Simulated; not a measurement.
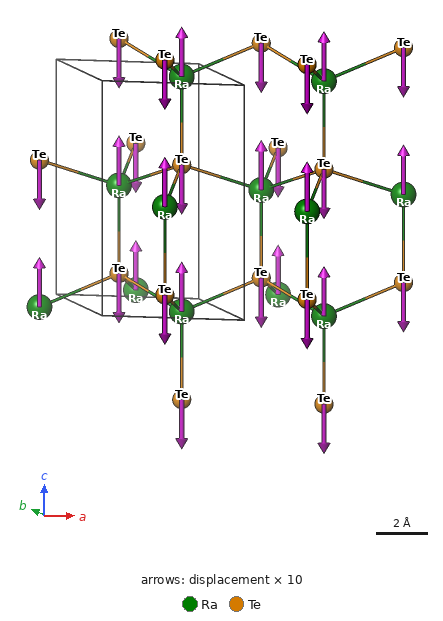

A relaxation of crystalline RaTe (built on the wurtzite type) (coarse preliminary run). The starting structure is drawn; purple arrows show the displacements (the part carried along by the change of the cell is left out), 10 times their true length.

Style: ball-and-stick. Shown: the cell of the calculation, repeated 2 × 1 × 1 with one cell outlined, slightly off an axis.

Method: DFT PBEsol, scalar-relativistic, plane waves, PAW. Set-up: plane-wave cutoff 600 eV; k-point mesh 4 × 4 × 2; occupations gaussian; smearing width 0.05 eV; no spin polarisation; cell relaxed at fixed volume; force threshold 0.04 eV/Å; at most 40 steps.

Describe the change and its energy.

Answer. The largest moves relative to the cell, 0.20 Å, are those of Ra and Te atoms. By element the largest moves are Te 0.20 Å, Ra 0.20 Å. The drawn cell changes at constant volume: a = b 5.784 → 6.127 Å (+5.9 %), c 9.473 → 8.443 Å (−10.9 %). Near-neighbour distances that change, for instance: Ra–Te 3.544 → 3.597 Å, Ra–Te 3.550 → 3.569 Å. Bond angles that change, for instance: Te–Ra–Te 109.6° → 100.5°, Ra–Te–Ra 109.6° → 100.5°, Ra–Te–Ra 109.4° → 116.8°. The space group stays P6_3mc (No. 186). Over 4 accepted moves (5 points after the start) the energy falls by 9.2 meV per atom. The largest force component goes from 0.044 to 0.0032 eV/Å. The pressure goes from −1.57 to −2.08 GPa. At 1 point the geometry stayed and the basis and grid were re-selected for the new cell (energy shift of less than 0.05 meV per atom at most each time). The run took roughly 2.8 core-minutes on a shared host.
